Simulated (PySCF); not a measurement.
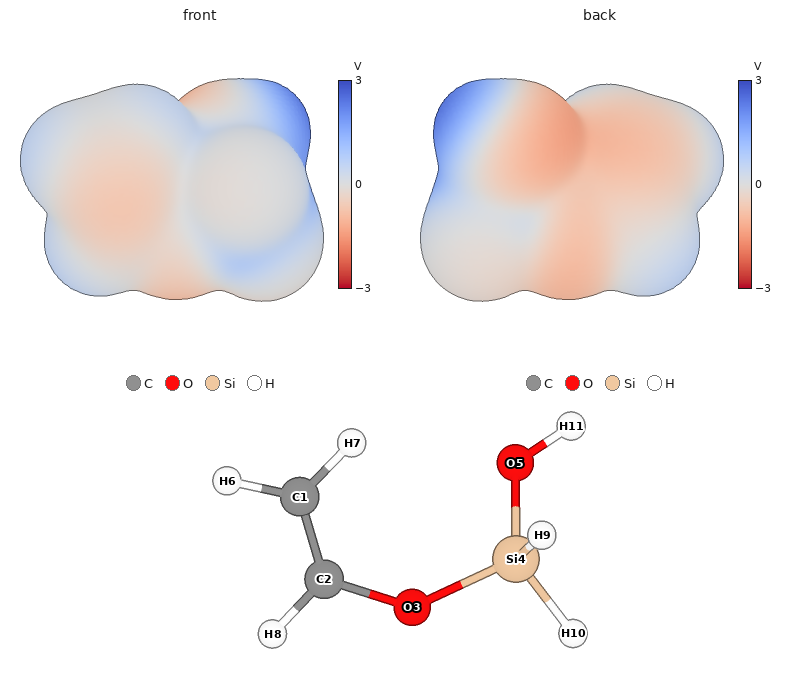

Figure. C2H6O2Si (SMILES C=CO[SiH2]O). The molecular electrostatic potential painted on the density surface at 0.001 e/bohr³, seen from the front and from behind; red is negative and blue positive. The bare structure is drawn below in the same view.

Geometry: GFN2-xTB, NEB image 0 of 0 to 8.

Computed with PBE0/pcSseg-1, SCF density, gas phase, non-relativistic (PySCF).

```xyz
11

C    -1.8056    0.3635    0.1649
C    -1.2552   -0.7618   -0.2525
O     0.0555   -1.0550   -0.2613
Si    1.3963   -0.2644    0.1849
O     1.4953    1.1093   -0.6818
H    -2.8696    0.5028    0.1312
H    -1.2044    1.1719    0.5407
H    -1.8489   -1.5831   -0.6393
H     1.3920    0.0683    1.6093
H     2.4030   -1.2384   -0.2024
H     2.2470    1.6896   -0.6197
```

**Where is the surface potential most negative and most positive?**

The most negative region (about −1.3 V, or −30 kcal/mol for a unit charge) lies over O5, the most positive (about +2.3 V, or +53 kcal/mol for a unit charge) over H11. O5 is a likely acceptor of a hydrogen bond.

Time and hardware: the PBE0/pcSseg-1 NMR shielding run behind this (11 atoms in its input) took 8.3 s (wall time) on one thread of Intel Xeon 6975P-C, with a peak memory of 0.57 GiB. The host was shared with other jobs, which can slow a run.
